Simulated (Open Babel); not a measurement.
C$_{3}$H$_{6}$FNSSi: optimise calculation

The run: optimise calculation of C$_{3}$H$_{6}$FNSSi, SMILES C[SiH](F)SC#CN. Method and program: MMFF94S (Open Babel 3.2.1).

The run did not end well. The atoms were displaced at random from an optimised geometry.

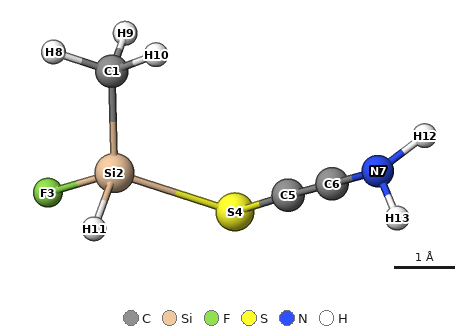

**Figure 1.** The input geometry (ball-and-stick view, seen at a tilt; atoms are numbered from 1 in the order of the input).

### Input file (mol.sdf)
```

     RDKit          3D

 13 12  0  0  0  0  0  0  0  0999 V2000
   -1.9753   -0.8192   -0.3888 C   0  0  0  0  0  0  0  0  0  0  0  0
   -0.4996   -1.5798   -1.1223 Si  0  0  1  0  0  4  0  0  0  0  0  0
   -0.8056   -2.6582   -2.3256 F   0  0  0  0  0  0  0  0  0  0  0  0
    1.0246   -0.1135   -1.7476 S   0  0  0  0  0  0  0  0  0  0  0  0
    1.2733    0.7378   -0.3442 C   0  0  0  0  0  0  0  0  0  0  0  0
    1.5083    1.4280    0.6580 C   0  0  0  0  0  0  0  0  0  0  0  0
    1.7500    2.1424    1.9207 N   0  0  0  0  0  0  0  0  0  0  0  0
   -2.7206   -1.5265   -0.0632 H   0  0  0  0  0  0  0  0  0  0  0  0
   -2.4541   -0.2786   -1.1599 H   0  0  0  0  0  0  0  0  0  0  0  0
   -1.8241   -0.0741    0.4040 H   0  0  0  0  0  0  0  0  0  0  0  0
    0.1996   -2.3888    0.0762 H   0  0  0  0  0  0  0  0  0  0  0  0
    1.6073    3.1222    1.7781 H   0  0  0  0  0  0  0  0  0  0  0  0
    2.6068    2.0277    2.2402 H   0  0  0  0  0  0  0  0  0  0  0  0
  2  1  1  0
  3  2  1  0
  4  2  1  0
  5  4  1  0
  6  5  3  0
  7  6  1  0
  8  1  1  0
  9  1  1  0
 10  1  1  0
  2 11  1  1
 12  7  1  0
 13  7  1  0
M  END
$$$$
```

Launched with:
```bash
obabel mol.sdf -oxyz -O out.xyz --minimize --ff MMFF94s --log
```

### The program's output
```
A T O M   T Y P E S

IDX	TYPE	RING
1	1	NO
2	19	NO
3	11	NO
4	15	NO
5	4	NO
6	4	NO
7	40	NO
8	5	NO
9	5	NO
10	5	NO
11	5	NO
12	23	NO
13	23	NO

F O R M A L   C H A R G E S

IDX	CHARGE
1	0.000000
2	0.000000
3	0.000000
4	0.000000
5	0.000000
6	0.000000
7	0.000000
8	0.000000
9	0.000000
10	0.000000
11	0.000000
12	0.000000
13	0.000000

P A R T I A L   C H A R G E S

IDX	CHARGE
1	-0.080500
2	1.021500
3	-0.411000
4	-0.366000
5	0.036000
6	0.064000
7	-0.978000
8	0.000000
9	0.000000
10	0.000000
11	-0.200000
12	0.457000
13	0.457000

S E T T I N G   U P   C A L C U L A T I O N S

SETTING UP BOND CALCULATIONS...
   USING EMPIRICAL RULE FOR BOND STRETCHING 3-2 (IDX)...
   USING EMPIRICAL RULE FOR BOND STRETCHING 7-6 (IDX)...
   USING EMPIRICAL RULE FOR BOND STRETCHING 12-7 (IDX)...
   USING EMPIRICAL RULE FOR BOND STRETCHING 13-7 (IDX)...
SETTING UP ANGLE & STRETCH-BEND CALCULATIONS...
   USING EMPIRICAL RULE FOR ANGLE BENDING FORCE CONSTANT 1-2-3 (IDX)...
   USING EMPIRICAL RULE FOR ANGLE BENDING FORCE CONSTANT 1-2-4 (IDX)...
   USING EMPIRICAL RULE FOR ANGLE BENDING FORCE CONSTANT 3-2-4 (IDX)...
   USING EMPIRICAL RULE FOR ANGLE BENDING FORCE CONSTANT 3-2-11 (IDX)...
   USING EMPIRICAL RULE FOR ANGLE BENDING FORCE CONSTANT 4-2-11 (IDX)...
   USING EMPIRICAL RULE FOR ANGLE BENDING FORCE CONSTANT 4-5-6 (IDX)...
   USING EMPIRICAL RULE FOR ANGLE BENDING FORCE CONSTANT 6-7-12 (IDX)...
   USING EMPIRICAL RULE FOR ANGLE BENDING FORCE CONSTANT 6-7-13 (IDX)...
   USING EMPIRICAL RULE FOR ANGLE BENDING FORCE CONSTANT 12-7-13 (IDX)...
SETTING UP TORSION CALCULATIONS...
SETTING UP OOP CALCULATIONS...
SETTING UP VAN DER WAALS CALCULATIONS...
SETTING UP ELECTROSTATIC CALCULATIONS...

L - B F G S

STEPS = 2500

STEP n     E(n)       E(n-1)
--------------------------------
   10      -3.655      -3.629
   20      -3.967      -3.965
   30      -4.020      -4.014
   40      -4.076      -4.073
    L-BFGS LINE SEARCH FAILED
1 molecule converted
```

### File out.xyz
```
13

C         -1.97495       -0.78879       -0.42058
Si        -0.43328       -1.60195       -1.01677
F         -0.81844       -2.61505       -2.19271
S          0.91828       -0.12722       -1.79059
C          1.29061        0.77539       -0.41179
C          1.54761        1.41764        0.56916
N          1.84938        2.19011        1.74852
H         -2.69699       -1.53241       -0.06919
H         -2.45665       -0.21111       -1.21556
H         -1.77357       -0.10775        0.41194
H          0.22721       -2.36133        0.07482
H          1.43635        3.10248        1.86310
H          2.57503        1.87938        2.37525
```

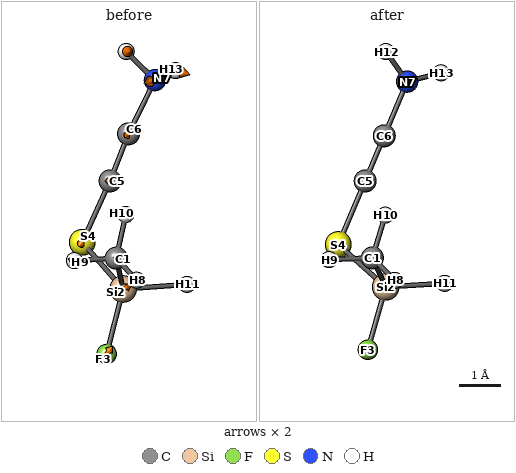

**Figure 2.** Before (left) and after (right) the relaxation, at one scale (ball-and-stick view, seen at an oblique angle). The orange arrows give the displacements, magnified 2 times. The relaxation stopped without meeting its thresholds, so the last structure isn't shown to be converged. The largest moves after the best rigid fit, 0.20 Å, are those of N7 and H13. By element the largest moves are H 0.20 Å, N 0.20 Å, F 0.14 Å, Si 0.13 Å, S 0.11 Å, C 0.10 Å. Among the contacts that change: Si2–H11 1.606 → 1.485 Å, N7–H13 0.922 → 1.008 Å, Si2–S4 2.205 → 2.145 Å, Si2–F3 1.645 → 1.599 Å. Among the angles that change: H12–N7–H13 107.7° → 120.2°, C6–N7–H12 109.3° → 119.5°, C6–N7–H13 113.0° → 119.6°. (Atoms are counted from 1 in the order of the input.)

### What the run reported

- outcome: not converged
- total energy: −0.006496 hartree
- hardware: 1 thread of Intel Xeon (Sapphire Rapids), 192 GiB of memory available, shared host
- peak memory: 0.072 GiB

### What went wrong

The run did not converge. Its last values are not results.

Time and hardware: the Open Babel run behind this (13 atoms in its input) lasted 0.04 s of wall time on one thread of Intel Xeon Platinum 8488C (Sapphire Rapids). The machine was shared with other jobs, which can slow a run.
